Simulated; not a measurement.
# Emission and its phonon sideband

A model of a colour centre with displaced harmonic modes; the modes are chosen for illustration and stand for no material. The left panel shows four vibrations and how strongly an electronic transition excites each, the right one the spectrum that follows at 0 K. The transition without any vibration lies at 3.302 eV (dashed).

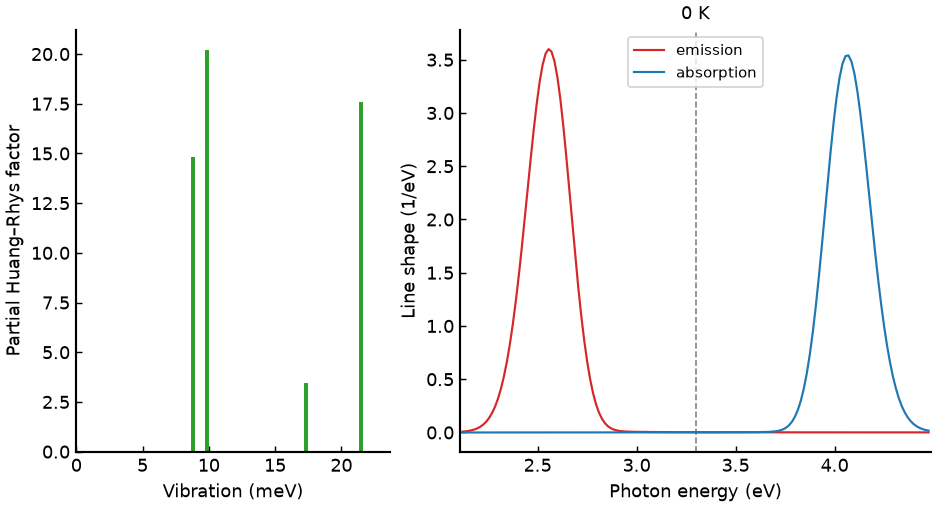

The Huang–Rhys factors add up to 56.04, the mean number of quanta that the transition leaves behind at low temperature. The mode at 21.5 meV carries the largest part of the relaxation energy, which is 0.77 eV in all. At absolute zero the zero-phonon line has a share exp(−56.04) = 4.6 × 10⁻²⁵ of the line shape, before the factor of the photon energy that emission and absorption add, so the spectrum is all sideband. Emission peaks at 2.555 eV and absorption at 4.070 eV, on either side of the zero-phonon line.

Values given without a source come from calculations.

The run (sum-sidebands (post-processing)) took 2.8 s on 1 thread of Arm Neoverse N1, shared host.
